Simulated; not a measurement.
# Run report: C2H4AlClO, molecular dynamics (part 1 of 6)

- system: C2H4AlClO, SMILES C[C]1(Cl)[O][AlH]1
- method: RKS PBE0-D4/STO-3G

It belongs to a series of runs on one base structure; here: dynamics from the start. Figures and captions count atoms from 1; the log counts them from 0 in places.

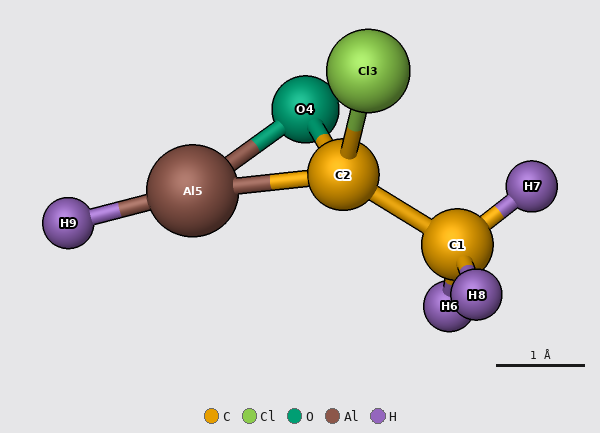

Figure 1. The starting structure (ball-and-stick view, seen at a tilt; atoms are numbered from 1 in the order of the input). Sticks mark near contacts.

### The input
```yaml
crystal:
  periodic: [false, false, false]
  atoms:
    - { symbol: C, position_ang: [-0.26294, -1.120509, -0.571521] }
    - { symbol: C, position_ang: [0.359631, 0.115257, 0.107802] }
    - { symbol: Cl, position_ang: [2.202947, -0.285478, 0.359145] }
    - { symbol: O, position_ang: [0.194113, 1.387016, -0.640604] }
    - { symbol: Al, position_ang: [-0.295378, 1.584943, 0.984481] }
    - { symbol: H, position_ang: [-1.334142, -0.952457, -0.75521] }
    - { symbol: H, position_ang: [0.223044, -1.330966, -1.534989] }
    - { symbol: H, position_ang: [-0.154185, -2.00415, 0.071002] }
    - { symbol: H, position_ang: [-0.844689, 2.560144, 1.962795] }
basis:
  gaussian: { orbitals: STO-3G }
hamiltonian:
  xc: pbe0
  dispersion: d4
md:
  timestep: 0.5
  n_steps: 266
  ensemble: nve
  temperature: 400.0
  initial_velocities: maxwell_boltzmann
  seed: 463634
  masses: [{ species: H, mass: 3.016 }]
scf:
  lower_state_search: "off"
```

Command:
```bash
dft run input.yaml --threads 1 --pin off --max-ram 2048MiB --backend cpu --events-out ev --progress --plain --runs-dir out
```

### Output
```
Engine: dft, aarch64-unknown-linux-gnu
Functional definition: PBE0
  parameter a = 0.25
  parameter kappa = 0.804
  parameter beta = 0.06672455060314922
  exchange = (1 - a)*pbe_x(kappa = kappa, mu = beta*pi^2/3) + a*exact_x
  correlation = pbe_c(beta = beta)
these checks for a lower state are left out or cut short: stability, starts, cluster_reference, orbital_swaps, neighbouring_geometries, increment
516 factors; integrals over basis functions are off by at most 1.1e-5 eV
mean field evaluation 1: about -23021.3747 eV, gradient 3.0e1 eV
mean field evaluation 2: about -23009.5736 eV, gradient 7.6e1 eV
mean field evaluation 4: about -23024.8455 eV, gradient 2.9e0 eV
mean field evaluation 8: about -23024.8421 eV, gradient 2.1e-2 eV
mean field -23024.84213973 eV, -846.1473418366 hartree, gradient 8.4e-6 eV, S^2 0.000000; 0 other end points of the search recorded, 0 dependent functions left out
the calculation of the forces begins
reference -23024.84215670 eV, -846.1473424601 hartree; 27, 27 occupied and 10, 10 virtual orbitals, 516 factors
md step     0: t =     0.00 fs  T =   400.0 K  F+E_penalty+E_count = -23025.01936616 eV  E_kin = 0.361928 eV  conserved = -23024.65743816 eV  (13 SCF iters)
these checks for a lower state are left out or cut short: stability, starts, cluster_reference, orbital_swaps, neighbouring_geometries, increment
516 factors; integrals over basis functions are off by at most 1.1e-5 eV
mean field evaluation 16: about -23024.8694 eV, gradient 4.2e-1 eV
mean field -23024.83744635 eV, -846.1471693582 hartree, gradient 3.4e-6 eV, S^2 0.000000; 0 other end points of the search recorded, 0 dependent functions left out
the calculation of the forces begins
reference -23024.83746332 eV, -846.1471699817 hartree; 27, 27 occupied and 10, 10 virtual orbitals, 516 factors
md step     1: t =     0.50 fs  T =   394.8 K  F+E_penalty+E_count = -23025.01464476 eV  E_kin = 0.357236 eV  conserved = -23024.65740908 eV  (20 SCF iters)
[... from here on the SCF iterations and repeated set-up lines of each step are left out, up to the last step ...]
md step     2: t =     1.00 fs  T =   379.8 K  F+E_penalty+E_count = -23025.00093491 eV  E_kin = 0.343614 eV  conserved = -23024.65732104 eV  (20 SCF iters)
md step     3: t =     1.50 fs  T =   356.4 K  F+E_penalty+E_count = -23024.97963755 eV  E_kin = 0.322454 eV  conserved = -23024.65718370 eV  (20 SCF iters)
md step     4: t =     2.00 fs  T =   327.0 K  F+E_penalty+E_count = -23024.95292906 eV  E_kin = 0.295914 eV  conserved = -23024.65701505 eV  (20 SCF iters)
md step     5: t =     2.50 fs  T =   294.7 K  F+E_penalty+E_count = -23024.92347304 eV  E_kin = 0.266633 eV  conserved = -23024.65683977 eV  (20 SCF iters)
md step     6: t =     3.00 fs  T =   262.3 K  F+E_penalty+E_count = -23024.89403357 eV  E_kin = 0.237349 eV  conserved = -23024.65668428 eV  (14 SCF iters)
md step     7: t =     3.50 fs  T =   232.6 K  F+E_penalty+E_count = -23024.86706375 eV  E_kin = 0.210493 eV  conserved = -23024.65657053 eV  (14 SCF iters)
md step     8: t =     4.00 fs  T =   207.6 K  F+E_penalty+E_count = -23024.84436322 eV  E_kin = 0.187853 eV  conserved = -23024.65651065 eV  (14 SCF iters)
md step     9: t =     4.50 fs  T =   188.3 K  F+E_penalty+E_count = -23024.82688713 eV  E_kin = 0.170383 eV  conserved = -23024.65650367 eV  (13 SCF iters)
md step    10: t =     5.00 fs  T =   174.9 K  F+E_penalty+E_count = -23024.81475093 eV  E_kin = 0.158212 eV  conserved = -23024.65653899 eV  (14 SCF iters)
md step    11: t =     5.50 fs  T =   166.7 K  F+E_penalty+E_count = -23024.80740422 eV  E_kin = 0.150807 eV  conserved = -23024.65659762 eV  (14 SCF iters)
md step    12: t =     6.00 fs  T =   162.7 K  F+E_penalty+E_count = -23024.80391574 eV  E_kin = 0.147255 eV  conserved = -23024.65666040 eV  (14 SCF iters)
md step    13: t =     6.50 fs  T =   162.0 K  F+E_penalty+E_count = -23024.80327032 eV  E_kin = 0.146558 eV  conserved = -23024.65671261 eV  (14 SCF iters)
md step    14: t =     7.00 fs  T =   163.4 K  F+E_penalty+E_count = -23024.80460312 eV  E_kin = 0.147857 eV  conserved = -23024.65674655 eV  (14 SCF iters)
md step    15: t =     7.50 fs  T =   166.4 K  F+E_penalty+E_count = -23024.80732785 eV  E_kin = 0.150566 eV  conserved = -23024.65676190 eV  (14 SCF iters)
md step    16: t =     8.00 fs  T =   170.6 K  F+E_penalty+E_count = -23024.81115291 eV  E_kin = 0.154390 eV  conserved = -23024.65676309 eV  (14 SCF iters)
md step    17: t =     8.50 fs  T =   176.0 K  F+E_penalty+E_count = -23024.81601410 eV  E_kin = 0.159256 eV  conserved = -23024.65675822 eV  (14 SCF iters)
md step    18: t =     9.00 fs  T =   182.6 K  F+E_penalty+E_count = -23024.82195733 eV  E_kin = 0.165202 eV  conserved = -23024.65675531 eV  (14 SCF iters)
md step    19: t =     9.50 fs  T =   190.4 K  F+E_penalty+E_count = -23024.82901392 eV  E_kin = 0.172253 eV  conserved = -23024.65676096 eV  (14 SCF iters)
md step    20: t =    10.00 fs  T =   199.3 K  F+E_penalty+E_count = -23024.83709650 eV  E_kin = 0.180317 eV  conserved = -23024.65677917 eV  (14 SCF iters)
md step    21: t =    10.50 fs  T =   209.0 K  F+E_penalty+E_count = -23024.84593429 eV  E_kin = 0.189123 eV  conserved = -23024.65681085 eV  (14 SCF iters)
md step    22: t =    11.00 fs  T =   219.1 K  F+E_penalty+E_count = -23024.85505523 eV  E_kin = 0.198201 eV  conserved = -23024.65685392 eV  (14 SCF iters)
md step    23: t =    11.50 fs  T =   228.7 K  F+E_penalty+E_count = -23024.86381411 eV  E_kin = 0.206910 eV  conserved = -23024.65690404 eV  (14 SCF iters)
md step    24: t =    12.00 fs  T =   237.1 K  F+E_penalty+E_count = -23024.87145822 eV  E_kin = 0.214503 eV  conserved = -23024.65695520 eV  (14 SCF iters)
md step    25: t =    12.50 fs  T =   243.4 K  F+E_penalty+E_count = -23024.87721932 eV  E_kin = 0.220219 eV  conserved = -23024.65700057 eV  (14 SCF iters)
md step    26: t =    13.00 fs  T =   246.9 K  F+E_penalty+E_count = -23024.88041901 eV  E_kin = 0.223385 eV  conserved = -23024.65703400 eV  (14 SCF iters)
md step    27: t =    13.50 fs  T =   247.0 K  F+E_penalty+E_count = -23024.88056972 eV  E_kin = 0.223520 eV  conserved = -23024.65704929 eV  (14 SCF iters)
md step    28: t =    14.00 fs  T =   243.6 K  F+E_penalty+E_count = -23024.87746434 eV  E_kin = 0.220421 eV  conserved = -23024.65704328 eV  (14 SCF iters)
md step    29: t =    14.50 fs  T =   236.8 K  F+E_penalty+E_count = -23024.87123365 eV  E_kin = 0.214220 eV  conserved = -23024.65701376 eV  (14 SCF iters)
md step    30: t =    15.00 fs  T =   227.0 K  F+E_penalty+E_count = -23024.86237218 eV  E_kin = 0.205410 eV  conserved = -23024.65696233 eV  (14 SCF iters)
md step    31: t =    15.50 fs  T =   215.3 K  F+E_penalty+E_count = -23024.85171682 eV  E_kin = 0.194824 eV  conserved = -23024.65689315 eV  (14 SCF iters)
md step    32: t =    16.00 fs  T =   202.9 K  F+E_penalty+E_count = -23024.84037948 eV  E_kin = 0.183566 eV  conserved = -23024.65681356 eV  (14 SCF iters)
md step    33: t =    16.50 fs  T =   191.1 K  F+E_penalty+E_count = -23024.82962965 eV  E_kin = 0.172896 eV  conserved = -23024.65673375 eV  (14 SCF iters)
md step    34: t =    17.00 fs  T =   181.3 K  F+E_penalty+E_count = -23024.82073182 eV  E_kin = 0.164066 eV  conserved = -23024.65666597 eV  (14 SCF iters)
md step    35: t =    17.50 fs  T =   174.8 K  F+E_penalty+E_count = -23024.81475164 eV  E_kin = 0.158129 eV  conserved = -23024.65662280 eV  (14 SCF iters)
md step    36: t =    18.00 fs  T =   172.1 K  F+E_penalty+E_count = -23024.81235835 eV  E_kin = 0.155744 eV  conserved = -23024.65661457 eV  (14 SCF iters)
md step    37: t =    18.50 fs  T =   173.5 K  F+E_penalty+E_count = -23024.81366438 eV  E_kin = 0.157018 eV  conserved = -23024.65664634 eV  (14 SCF iters)
md step    38: t =    19.00 fs  T =   178.4 K  F+E_penalty+E_count = -23024.81814767 eV  E_kin = 0.161432 eV  conserved = -23024.65671563 eV  (14 SCF iters)
md step    39: t =    19.50 fs  T =   185.5 K  F+E_penalty+E_count = -23024.82469180 eV  E_kin = 0.167880 eV  conserved = -23024.65681173 eV  (14 SCF iters)
md step    40: t =    20.00 fs  T =   193.2 K  F+E_penalty+E_count = -23024.83175237 eV  E_kin = 0.174835 eV  conserved = -23024.65691765 eV  (15 SCF iters)
md step    41: t =    20.50 fs  T =   199.6 K  F+E_penalty+E_count = -23024.83762194 eV  E_kin = 0.180608 eV  conserved = -23024.65701377 eV  (15 SCF iters)
md step    42: t =    21.00 fs  T =   203.0 K  F+E_penalty+E_count = -23024.84073609 eV  E_kin = 0.183654 eV  conserved = -23024.65708208 eV  (15 SCF iters)
md step    43: t =    21.50 fs  T =   202.1 K  F+E_penalty+E_count = -23024.83995301 eV  E_kin = 0.182842 eV  conserved = -23024.65711129 eV  (15 SCF iters)
md step    44: t =    22.00 fs  T =   196.3 K  F+E_penalty+E_count = -23024.83474278 eV  E_kin = 0.177646 eV  conserved = -23024.65709692 eV  (15 SCF iters)
md step    45: t =    22.50 fs  T =   185.9 K  F+E_penalty+E_count = -23024.82526009 eV  E_kin = 0.168217 eV  conserved = -23024.65704265 eV  (15 SCF iters)
md step    46: t =    23.00 fs  T =   171.7 K  F+E_penalty+E_count = -23024.81229383 eV  E_kin = 0.155336 eV  conserved = -23024.65695811 eV  (15 SCF iters)
md step    47: t =    23.50 fs  T =   155.0 K  F+E_penalty+E_count = -23024.79712077 eV  E_kin = 0.140264 eV  conserved = -23024.65685662 eV  (15 SCF iters)
md step    48: t =    24.00 fs  T =   137.7 K  F+E_penalty+E_count = -23024.78130108 eV  E_kin = 0.124549 eV  conserved = -23024.65675211 eV  (15 SCF iters)
md step    49: t =    24.50 fs  T =   121.4 K  F+E_penalty+E_count = -23024.76645886 eV  E_kin = 0.109802 eV  conserved = -23024.65665718 eV  (14 SCF iters)
md step    50: t =    25.00 fs  T =   107.8 K  F+E_penalty+E_count = -23024.75408202 eV  E_kin = 0.097501 eV  conserved = -23024.65658140 eV  (14 SCF iters)
md step    51: t =    25.50 fs  T =    98.2 K  F+E_penalty+E_count = -23024.74536669 eV  E_kin = 0.088836 eV  conserved = -23024.65653085 eV  (14 SCF iters)
md step    52: t =    26.00 fs  T =    93.5 K  F+E_penalty+E_count = -23024.74111622 eV  E_kin = 0.084609 eV  conserved = -23024.65650749 eV  (14 SCF iters)
md step    53: t =    26.50 fs  T =    94.1 K  F+E_penalty+E_count = -23024.74169903 eV  E_kin = 0.085187 eV  conserved = -23024.65651192 eV  (14 SCF iters)
md step    54: t =    27.00 fs  T =   100.0 K  F+E_penalty+E_count = -23024.74704961 eV  E_kin = 0.090509 eV  conserved = -23024.65654092 eV  (13 SCF iters)
md step    55: t =    27.50 fs  T =   110.7 K  F+E_penalty+E_count = -23024.75671214 eV  E_kin = 0.100122 eV  conserved = -23024.65659023 eV  (13 SCF iters)
md step    56: t =    28.00 fs  T =   125.2 K  F+E_penalty+E_count = -23024.76990740 eV  E_kin = 0.113253 eV  conserved = -23024.65665453 eV  (13 SCF iters)
md step    57: t =    28.50 fs  T =   142.4 K  F+E_penalty+E_count = -23024.78561673 eV  E_kin = 0.128889 eV  conserved = -23024.65672784 eV  (13 SCF iters)
md step    58: t =    29.00 fs  T =   161.2 K  F+E_penalty+E_count = -23024.80267759 eV  E_kin = 0.145872 eV  conserved = -23024.65680532 eV  (13 SCF iters)
md step    59: t =    29.50 fs  T =   180.1 K  F+E_penalty+E_count = -23024.81987819 eV  E_kin = 0.162999 eV  conserved = -23024.65687903 eV  (13 SCF iters)
md step    60: t =    30.00 fs  T =   198.0 K  F+E_penalty+E_count = -23024.83606358 eV  E_kin = 0.179119 eV  conserved = -23024.65694438 eV  (13 SCF iters)
md step    61: t =    30.50 fs  T =   213.6 K  F+E_penalty+E_count = -23024.85022527 eV  E_kin = 0.193229 eV  conserved = -23024.65699595 eV  (13 SCF iters)
md step    62: t =    31.00 fs  T =   226.1 K  F+E_penalty+E_count = -23024.86158222 eV  E_kin = 0.204552 eV  conserved = -23024.65703033 eV  (13 SCF iters)
md step    63: t =    31.50 fs  T =   234.9 K  F+E_penalty+E_count = -23024.86963229 eV  E_kin = 0.212586 eV  conserved = -23024.65704656 eV  (13 SCF iters)
md step    64: t =    32.00 fs  T =   240.0 K  F+E_penalty+E_count = -23024.87416517 eV  E_kin = 0.217119 eV  conserved = -23024.65704641 eV  (13 SCF iters)
md step    65: t =    32.50 fs  T =   241.1 K  F+E_penalty+E_count = -23024.87523159 eV  E_kin = 0.218197 eV  conserved = -23024.65703461 eV  (14 SCF iters)
md step    66: t =    33.00 fs  T =   238.8 K  F+E_penalty+E_count = -23024.87307181 eV  E_kin = 0.216056 eV  conserved = -23024.65701621 eV  (14 SCF iters)
md step    67: t =    33.50 fs  T =   233.2 K  F+E_penalty+E_count = -23024.86802752 eV  E_kin = 0.211031 eV  conserved = -23024.65699667 eV  (14 SCF iters)
md step    68: t =    34.00 fs  T =   224.9 K  F+E_penalty+E_count = -23024.86045986 eV  E_kin = 0.203481 eV  conserved = -23024.65697864 eV  (14 SCF iters)
md step    69: t =    34.50 fs  T =   214.1 K  F+E_penalty+E_count = -23024.85070744 eV  E_kin = 0.193746 eV  conserved = -23024.65696096 eV  (15 SCF iters)
md step    70: t =    35.00 fs  T =   201.3 K  F+E_penalty+E_count = -23024.83910091 eV  E_kin = 0.182162 eV  conserved = -23024.65693922 eV  (15 SCF iters)
md step    71: t =    35.50 fs  T =   186.9 K  F+E_penalty+E_count = -23024.82602873 eV  E_kin = 0.169121 eV  conserved = -23024.65690736 eV  (15 SCF iters)
md step    72: t =    36.00 fs  T =   171.5 K  F+E_penalty+E_count = -23024.81202708 eV  E_kin = 0.155166 eV  conserved = -23024.65686060 eV  (15 SCF iters)
md step    73: t =    36.50 fs  T =   155.9 K  F+E_penalty+E_count = -23024.79785159 eV  E_kin = 0.141054 eV  conserved = -23024.65679804 eV  (14 SCF iters)
md step    74: t =    37.00 fs  T =   141.2 K  F+E_penalty+E_count = -23024.78449106 eV  E_kin = 0.127767 eV  conserved = -23024.65672400 eV  (14 SCF iters)
md step    75: t =    37.50 fs  T =   128.7 K  F+E_penalty+E_count = -23024.77310182 eV  E_kin = 0.116454 eV  conserved = -23024.65664773 eV  (15 SCF iters)
md step    76: t =    38.00 fs  T =   119.7 K  F+E_penalty+E_count = -23024.76486768 eV  E_kin = 0.108286 eV  conserved = -23024.65658130 eV  (15 SCF iters)
md step    77: t =    38.50 fs  T =   115.2 K  F+E_penalty+E_count = -23024.76081569 eV  E_kin = 0.104279 eV  conserved = -23024.65653666 eV  (13 SCF iters)
md step    78: t =    39.00 fs  T =   116.2 K  F+E_penalty+E_count = -23024.76163252 eV  E_kin = 0.105110 eV  conserved = -23024.65652270 eV  (14 SCF iters)
md step    79: t =    39.50 fs  T =   122.7 K  F+E_penalty+E_count = -23024.76752636 eV  E_kin = 0.110983 eV  conserved = -23024.65654318 eV  (15 SCF iters)
md step    80: t =    40.00 fs  T =   134.4 K  F+E_penalty+E_count = -23024.77816629 eV  E_kin = 0.121570 eV  conserved = -23024.65659606 eV  (14 SCF iters)
md step    81: t =    40.50 fs  T =   150.3 K  F+E_penalty+E_count = -23024.79271041 eV  E_kin = 0.136036 eV  conserved = -23024.65667418 eV  (14 SCF iters)
md step    82: t =    41.00 fs  T =   169.3 K  F+E_penalty+E_count = -23024.80991340 eV  E_kin = 0.153146 eV  conserved = -23024.65676705 eV  (14 SCF iters)
md step    83: t =    41.50 fs  T =   189.5 K  F+E_penalty+E_count = -23024.82828787 eV  E_kin = 0.171425 eV  conserved = -23024.65686333 eV  (14 SCF iters)
md step    84: t =    42.00 fs  T =   209.3 K  F+E_penalty+E_count = -23024.84628546 eV  E_kin = 0.189334 eV  conserved = -23024.65695141 eV  (14 SCF iters)
md step    85: t =    42.50 fs  T =   227.1 K  F+E_penalty+E_count = -23024.86247243 eV  E_kin = 0.205449 eV  conserved = -23024.65702330 eV  (14 SCF iters)
md step    86: t =    43.00 fs  T =   241.6 K  F+E_penalty+E_count = -23024.87566812 eV  E_kin = 0.218596 eV  conserved = -23024.65707195 eV  (14 SCF iters)
md step    87: t =    43.50 fs  T =   251.9 K  F+E_penalty+E_count = -23024.88504776 eV  E_kin = 0.227952 eV  conserved = -23024.65709550 eV  (14 SCF iters)
md step    88: t =    44.00 fs  T =   257.6 K  F+E_penalty+E_count = -23024.89019260 eV  E_kin = 0.233100 eV  conserved = -23024.65709276 eV  (14 SCF iters)
md step    89: t =    44.50 fs  T =   258.7 K  F+E_penalty+E_count = -23024.89110685 eV  E_kin = 0.234042 eV  conserved = -23024.65706522 eV  (14 SCF iters)
md step    90: t =    45.00 fs  T =   255.5 K  F+E_penalty+E_count = -23024.88819834 eV  E_kin = 0.231183 eV  conserved = -23024.65701582 eV  (14 SCF iters)
md step    91: t =    45.50 fs  T =   249.0 K  F+E_penalty+E_count = -23024.88223287 eV  E_kin = 0.225284 eV  conserved = -23024.65694891 eV  (13 SCF iters)
md step    92: t =    46.00 fs  T =   240.3 K  F+E_penalty+E_count = -23024.87426351 eV  E_kin = 0.217393 eV  conserved = -23024.65687030 eV  (13 SCF iters)
md step    93: t =    46.50 fs  T =   230.7 K  F+E_penalty+E_count = -23024.86553508 eV  E_kin = 0.208748 eV  conserved = -23024.65678734 eV  (13 SCF iters)
md step    94: t =    47.00 fs  T =   221.8 K  F+E_penalty+E_count = -23024.85736373 eV  E_kin = 0.200655 eV  conserved = -23024.65670874 eV  (14 SCF iters)
md step    95: t =    47.50 fs  T =   214.8 K  F+E_penalty+E_count = -23024.85099518 eV  E_kin = 0.194352 eV  conserved = -23024.65664341 eV  (14 SCF iters)
md step    96: t =    48.00 fs  T =   210.9 K  F+E_penalty+E_count = -23024.84745555 eV  E_kin = 0.190854 eV  conserved = -23024.65660132 eV  (14 SCF iters)
md step    97: t =    48.50 fs  T =   210.9 K  F+E_penalty+E_count = -23024.84740685 eV  E_kin = 0.190818 eV  conserved = -23024.65658876 eV  (14 SCF iters)
md step    98: t =    49.00 fs  T =   214.9 K  F+E_penalty+E_count = -23024.85104260 eV  E_kin = 0.194434 eV  conserved = -23024.65660877 eV  (14 SCF iters)
md step    99: t =    49.50 fs  T =   222.6 K  F+E_penalty+E_count = -23024.85804102 eV  E_kin = 0.201382 eV  conserved = -23024.65665951 eV  (14 SCF iters)
md step   100: t =    50.00 fs  T =   233.0 K  F+E_penalty+E_count = -23024.86759604 eV  E_kin = 0.210862 eV  conserved = -23024.65673393 eV  (14 SCF iters)
md step   101: t =    50.50 fs  T =   245.0 K  F+E_penalty+E_count = -23024.87852858 eV  E_kin = 0.221707 eV  conserved = -23024.65682178 eV  (14 SCF iters)
md step   102: t =    51.00 fs  T =   257.0 K  F+E_penalty+E_count = -23024.88945760 eV  E_kin = 0.232549 eV  conserved = -23024.65690879 eV  (14 SCF iters)
md step   103: t =    51.50 fs  T =   267.5 K  F+E_penalty+E_count = -23024.89900985 eV  E_kin = 0.242027 eV  conserved = -23024.65698283 eV  (14 SCF iters)
md step   104: t =    52.00 fs  T =   275.2 K  F+E_penalty+E_count = -23024.90601721 eV  E_kin = 0.248983 eV  conserved = -23024.65703407 eV  (14 SCF iters)
md step   105: t =    52.50 fs  T =   279.2 K  F+E_penalty+E_count = -23024.90967281 eV  E_kin = 0.252616 eV  conserved = -23024.65705720 eV  (14 SCF iters)
md step   106: t =    53.00 fs  T =   279.1 K  F+E_penalty+E_count = -23024.90961540 eV  E_kin = 0.252563 eV  conserved = -23024.65705220 eV  (14 SCF iters)
md step   107: t =    53.50 fs  T =   275.1 K  F+E_penalty+E_count = -23024.90593153 eV  E_kin = 0.248908 eV  conserved = -23024.65702367 eV  (14 SCF iters)
md step   108: t =    54.00 fs  T =   267.6 K  F+E_penalty+E_count = -23024.89908353 eV  E_kin = 0.242104 eV  conserved = -23024.65697982 eV  (14 SCF iters)
md step   109: t =    54.50 fs  T =   257.3 K  F+E_penalty+E_count = -23024.88978471 eV  E_kin = 0.232855 eV  conserved = -23024.65692958 eV  (14 SCF iters)
md step   110: t =    55.00 fs  T =   245.3 K  F+E_penalty+E_count = -23024.87885776 eV  E_kin = 0.221977 eV  conserved = -23024.65688086 eV  (14 SCF iters)
md step   111: t =    55.50 fs  T =   232.4 K  F+E_penalty+E_count = -23024.86710848 eV  E_kin = 0.210270 eV  conserved = -23024.65683877 eV  (14 SCF iters)
md step   112: t =    56.00 fs  T =   219.3 K  F+E_penalty+E_count = -23024.85524216 eV  E_kin = 0.198437 eV  conserved = -23024.65680502 eV  (14 SCF iters)
md step   113: t =    56.50 fs  T =   206.7 K  F+E_penalty+E_count = -23024.84383297 eV  E_kin = 0.187055 eV  conserved = -23024.65677846 eV  (14 SCF iters)
md step   114: t =    57.00 fs  T =   195.2 K  F+E_penalty+E_count = -23024.83333872 eV  E_kin = 0.176584 eV  conserved = -23024.65675522 eV  (14 SCF iters)
md step   115: t =    57.50 fs  T =   185.0 K  F+E_penalty+E_count = -23024.82414656 eV  E_kin = 0.167413 eV  conserved = -23024.65673341 eV  (14 SCF iters)
md step   116: t =    58.00 fs  T =   176.7 K  F+E_penalty+E_count = -23024.81661382 eV  E_kin = 0.159903 eV  conserved = -23024.65671120 eV  (14 SCF iters)
md step   117: t =    58.50 fs  T =   170.6 K  F+E_penalty+E_count = -23024.81109402 eV  E_kin = 0.154405 eV  conserved = -23024.65668937 eV  (14 SCF iters)
```

Timing: the PBE0-D4/STO-3G dynamics run behind this (9 atoms in its input) took 6.5 min (wall time) on one thread of Arm Neoverse V1, with a peak memory of 0.089 GiB. The host was shared, so the time is rough. The program was a development build.
